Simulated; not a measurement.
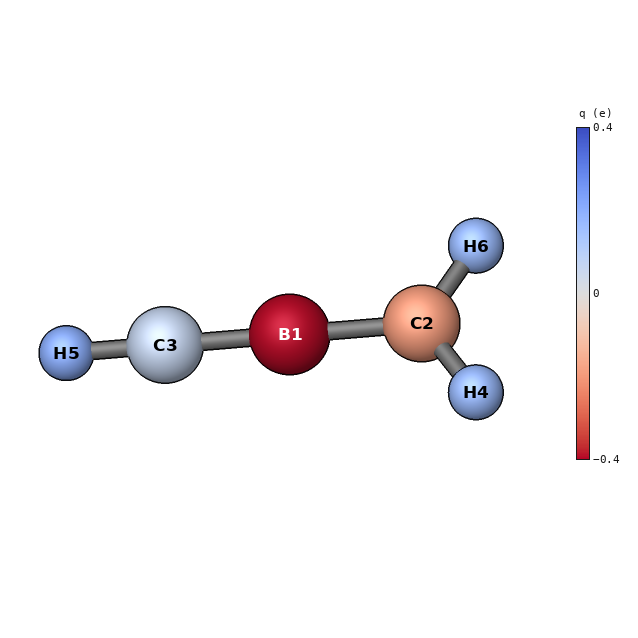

Atoms are coloured by their Mulliken charges. The computed structure is the end point of a PBE0-D4/def2-TZVP optimisation. No frequency run is at hand to confirm it as a minimum. Level of theory: RKS PBE0-D4/def2-TZVP.

Give the Mulliken charges atom by atom.

```
atom  value (e)
  B1      −0.39
  C2      −0.19
  C3       0.06
  H4       0.16
  H5       0.20
  H6       0.16
```

Mulliken values depend strongly on the basis set and can even reverse the polarity of a bond.

The PBE0-D4/def2-TZVP run behind this (6 atoms in its input) took 17 s on 2 threads of Intel Xeon Platinum 8259CL. The host was shared, and the program was a development build.
